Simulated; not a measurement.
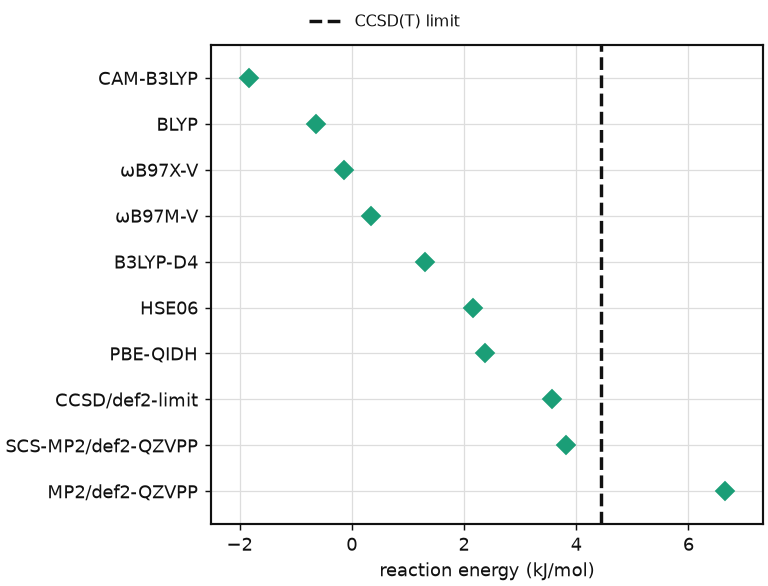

Electronic reaction energy of CH₅GeI ([CH3][GeH2][I]) + HBr (Br) → CH₅BrGe ([CH3][GeH2][Br]) + HI (I) (SMILES in brackets) at several levels (functionals in def2-TZVPP unless a basis is named), isolated molecules at PBE0-D4 triple-zeta geometries, minima by their frequencies, no zero-point or thermal terms. The line is frozen-core CCSD(T) at the basis limit (MP2 extrapolated from triple and quadruple zeta, plus CCSD(T) less MP2 in a smaller set). PBE-QIDH holds a correlation term that converges slowly with the basis, so part of the distance to the limit is basis error. No dispersion term is added to CAM-B3LYP, BLYP, HSE06 and PBE-QIDH. The distance of SCS-MP2/def2-QZVPP and MP2/def2-QZVPP to the limit includes basis error. Core potentials past Kr. The limit lies 4.9 kJ/mol from CCSD(T)/def2-TZVPP, so the line itself is uncertain by a part of that.

Question: What do zero-point energy and temperature add?

Answer: Zero-point change −1.2 kJ/mol; at 298.15 K and 1 bar the CCSD(T) limit plus thermal terms gives an enthalpy of reaction of 2.9 and a free energy of 3.0 kJ/mol (harmonic PBE0-D4 modes, ideal gas).

Question: Which level comes closest to the line (CCSD(T) limit), and which misses most?

Answer: Closest SCS-MP2/def2-QZVPP (3.8 kJ/mol), against 4.4 kJ/mol; farthest CAM-B3LYP (−1.8 kJ/mol).

Caveats: no scalar relativity up to krypton; outer-core shells are correlated without core-valence functions, which makes the correlated values less sure; spin-orbit coupling is left out, and with I it can shift these values.
